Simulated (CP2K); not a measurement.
# HfF4 (SMILES F[Hf](F)(F)F) at PM6

What is the vertical ionisation energy of HfF4 at PM6? 

Program for the calculation: CP2K 2026.2.

9 further runs of the same task are left out: 3 that didn't finish, 6 set aside as unsound or not needed.

### Step 1. The molecule

HfF4: 5 atoms, total charge 0, spin state singlet. As SMILES, `F[Hf](F)(F)F`. The coordinates come from a PBE0-D4/def2-TZVP relaxation.

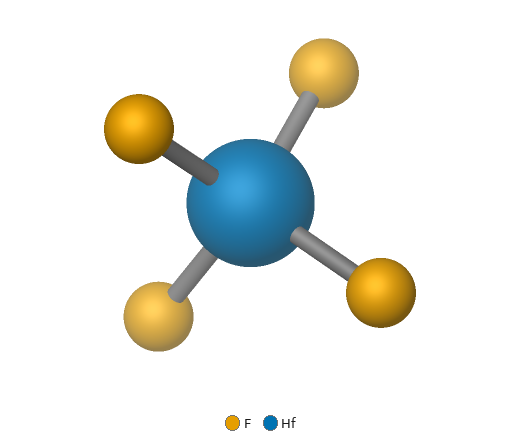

Viewed from a chosen angle; fluorine amber, hafnium blue.

### Step 2. The energy at PM6

Input file molecule.inp:

```
&GLOBAL
    PROJECT_NAME molecule
    RUN_TYPE ENERGY
    PRINT_LEVEL MEDIUM
&END GLOBAL

&FORCE_EVAL
    METHOD Quickstep
    &DFT
        &QS
            METHOD PM6
            EPS_DEFAULT 1.0E-10
            &SE
                &COULOMB
                    CUTOFF [angstrom] 50
                    RC_RANGE [angstrom] 0
                &END COULOMB
                &EXCHANGE
                    CUTOFF [angstrom] 50
                    RC_RANGE [angstrom] 0
                &END EXCHANGE
            &END SE
        &END QS
        &POISSON
            PERIODIC NONE
            POISSON_SOLVER ANALYTIC
        &END POISSON
        &SCF
            SCF_GUESS ATOMIC
            EPS_SCF 1.0E-06
            MAX_SCF 40
            &OT
                MINIMIZER DIIS
                PRECONDITIONER FULL_ALL
            &END OT
            &OUTER_SCF
                EPS_SCF 1.0E-06
                MAX_SCF 10
            &END OUTER_SCF
        &END SCF
        &PRINT
            &MOMENTS
                PERIODIC F
                REFERENCE COM
                MAX_MOMENT 1
            &END MOMENTS
            &MO_CUBES
                NLUMO 5
                NHOMO -1
                WRITE_CUBE F
            &END MO_CUBES
            &HIRSHFELD OFF
            &END HIRSHFELD
        &END PRINT
    &END DFT
    &SUBSYS
        &CELL
            ABC 18.7 18.8 19
            PERIODIC NONE
        &END CELL
        &COORD
            UNIT bohr
            F     -1.7171941    -0.2117249     3.1396477
            Hf     0.0000000     0.0000000     0.0000000
            F      3.0667987    -1.8466404     0.1884813
            F     -2.0658108    -1.3751159    -2.5869784
            F      0.7162062     3.4334623    -0.7411317
        &END COORD
        &TOPOLOGY
            &CENTER_COORDINATES
            &END CENTER_COORDINATES
        &END TOPOLOGY
    &END SUBSYS
&END FORCE_EVAL
```

Command:

```
$ OMP_NUM_THREADS=1 cp2k.psmp -i molecule.inp > molecule.out 2>&1
```

What it wrote:

```text
CP2K| version string:                                       CP2K version 2026.2
[...]
 GLOBAL| Method name                                                        CP2K
[...]
 GLOBAL| Run type                                                         ENERGY
[...]
                             - Atoms:                                          5
[...]
                             - Spherical basis functions:                     25
[...]
 Number of electrons:                                                         32
[...]
     1 OT DIIS     0.15E+00    0.0     0.27925892       -68.8950811502 -6.89E+01
[...]
    33 OT DIIS     0.15E+00    0.0     0.00000097       -72.0512405337 -7.22E-11
  *** SCF run converged in    33 steps ***
  Core-core repulsion energy [eV]:                           1804.96354012423922
  Core Hamiltonian energy [eV]:                             -3288.95067497272976
  Two-electron integral energy [eV]:                         -953.25365731136537
  Electronic energy [eV]:                                   -3765.57750362841216
  Total energy [eV]:                                        -1960.61396350417340
  Atomic reference energy [eV]:                              1943.35289525554663
  Heat of formation [kcal/mol]:                              -398.04972151453467
[...]
 SE_DIPOLE| Moment [Debye]         -0.00006627       0.00001141       0.00000228
 SE_DIPOLE| Derivative [a.u.]       0.00000000       0.00000000       0.00000000
 *** WARNING in qs_scf_post_se.F:140 :: Printing of MO cube files not ***
 *** implemented for Semi-Empirical method.                           ***
 ENERGY| Total FORCE_EVAL ( QS ) energy [hartree]            -72.051240533721852
[...]
```

Wall time 3.3 s (1 thread of Intel Xeon at 2.70GHz, shared host); peak memory 0.19 GiB.

### Step 3. The doublet cation

Input file job.inp:

```
&GLOBAL
   PROJECT job
   RUN_TYPE ENERGY
   PRINT_LEVEL MEDIUM
&END
&FORCE_EVAL
   METHOD QUICKSTEP
   &DFT
      CHARGE 1
      MULTIPLICITY 2
      UKS T
      &QS
         METHOD PM6
         EPS_DEFAULT 1.0E-10
         &SE
            &COULOMB
               CUTOFF [angstrom] 50
               RC_RANGE [angstrom] 0
            &END
            &EXCHANGE
               CUTOFF [angstrom] 50
               RC_RANGE [angstrom] 0
            &END
         &END
      &END
      &POISSON
         PERIODIC NONE
         POISSON_SOLVER ANALYTIC
      &END
      &SCF
         SCF_GUESS ATOMIC
         EPS_SCF 1.0E-06
         MAX_SCF 40
         &OT ON
            MINIMIZER DIIS
            PRECONDITIONER FULL_ALL
         &END
         &OUTER_SCF
            EPS_SCF 1.0E-06
            MAX_SCF 10
         &END
      &END
      &PRINT
         &MOMENTS
            PERIODIC F
            REFERENCE COM
            MAX_MOMENT 1
         &END
         &MO_CUBES
            NLUMO 5
            NHOMO -1
            WRITE_CUBE F
         &END
         &HIRSHFELD OFF
         &END
      &END
   &END
   &SUBSYS
      &CELL
         ABC [angstrom] 18.7 18.8 19
         PERIODIC NONE
      &END
      &COORD
         UNIT bohr
         F     -1.7171941    -0.2117249     3.1396477
         Hf     0.0000000     0.0000000     0.0000000
         F      3.0667987    -1.8466404     0.1884813
         F     -2.0658108    -1.3751159    -2.5869784
         F      0.7162062     3.4334623    -0.7411317
      &END
      &TOPOLOGY
         &CENTER_COORDINATES
         &END
      &END
   &END
&END
```

Command:

```
$ OMP_NUM_THREADS=1 cp2k.psmp -i job.inp -o job.out
```

What it wrote:

```text
CP2K| version string:                                       CP2K version 2026.2
[...]
 GLOBAL| Method name                                                        CP2K
[...]
 GLOBAL| Run type                                                         ENERGY
[...]
                             - Atoms:                                          5
[...]
                             - Spherical basis functions:                     25
[...]
 Number of electrons:                                                         16
[...]
     1 OT DIIS     0.15E+00    0.0     0.14837932       -68.3619610848 -6.84E+01
[...]
    19 OT DIIS     0.15E+00    0.0     0.00000061       -71.5908831627 -5.86E-09
  *** SCF run converged in    19 steps ***
  Core-core repulsion energy [eV]:                           1804.96354012423922
  Core Hamiltonian energy [eV]:                             -3212.72281304384751
  Two-electron integral energy [eV]:                        -1080.65545890292060
  Electronic energy [eV]:                                   -3753.05054249530758
  Total energy [eV]:                                        -1948.08700237106905
  Atomic reference energy [eV]:                              1943.35289525554663
  Heat of formation [kcal/mol]:                              -109.17111222844031
[...]
 SE_DIPOLE| Moment [Debye]          0.84130516      -2.70561734      -2.01552428
 SE_DIPOLE| Derivative [a.u.]       0.00000000       0.00000000       0.00000000
 *** WARNING in qs_scf_post_se.F:140 :: Printing of MO cube files not ***
 *** implemented for Semi-Empirical method.                           ***
 ENERGY| Total FORCE_EVAL ( QS ) energy [hartree]            -71.590883162735508
[...]
```

It took 4.8 s on 1 thread of Intel Xeon at 2.70GHz, shared host; peak memory 0.19 GiB.

### Step 4. Outcome

At PM6:

```
                                          quantity            value
                        singlet HfF4: total energy     -72.05124 Eh
                       singlet HfF4: dipole moment           0.00 D
                   singlet HfF4: heat of formation  -398.0 kcal/mol
                      doublet cation: total energy     -71.59088 Eh
                 doublet cation: heat of formation  -109.2 kcal/mol
vertical ionisation energy (to the doublet cation)        12.527 eV
```

In words: The vertical ionisation energy comes to 12.53 eV (1209 kJ/mol).
